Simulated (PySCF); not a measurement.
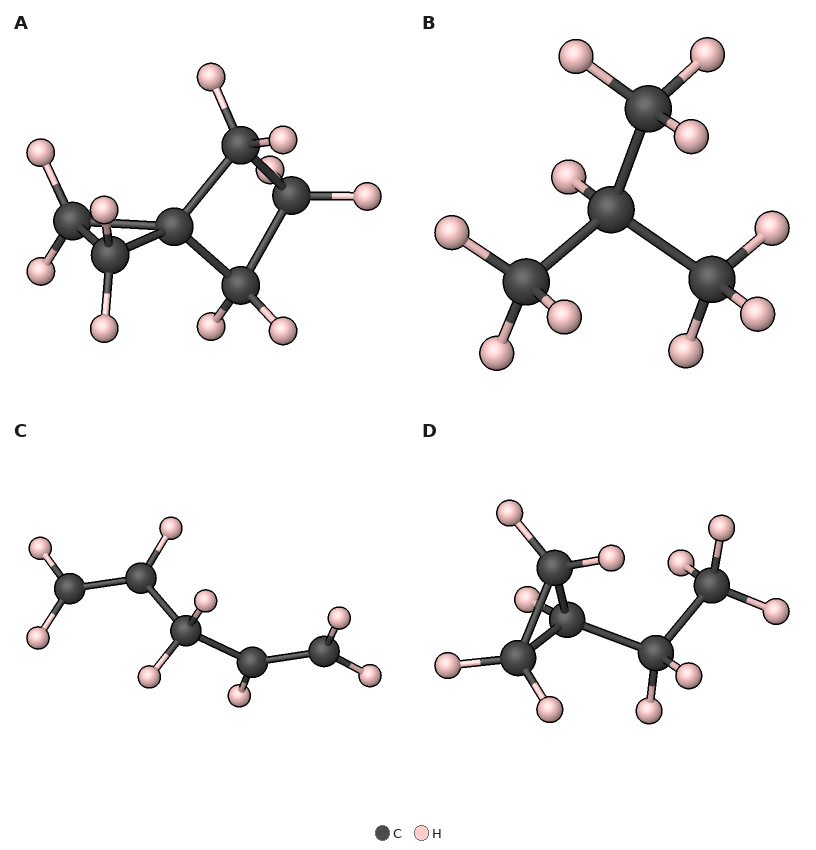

(Drawn from a calculation with PySCF.)

```xyz
14
charge 0, multiplicity 1
C    -0.0263    1.3689   -0.6324
C     0.0281    0.1177    0.2373
C     1.2609   -0.7210   -0.0806
C    -1.2483   -0.7047    0.1005
H     0.8783    1.9851   -0.5103
H    -0.1044    1.1008   -1.6998
H    -0.8968    1.9961   -0.3835
H     0.1063    0.4442    1.2911
H     2.1883   -0.1414    0.0498
H     1.2347   -1.0751   -1.1252
H     1.3245   -1.6082    0.5689
H    -1.2282   -1.5924    0.7520
H    -2.1396   -0.1139    0.3642
H    -1.3780   -1.0567   -0.9371
```

### Which panel shows the molecule in this file?

B. The file holds C4H10, `CC(C)C`.

Cost: 4 timed runs behind this (inputs of 13 to 16 atoms) needed 15 to 80 s of wall time each, on one thread of Arm Neoverse V2. The hosts were shared with other jobs.
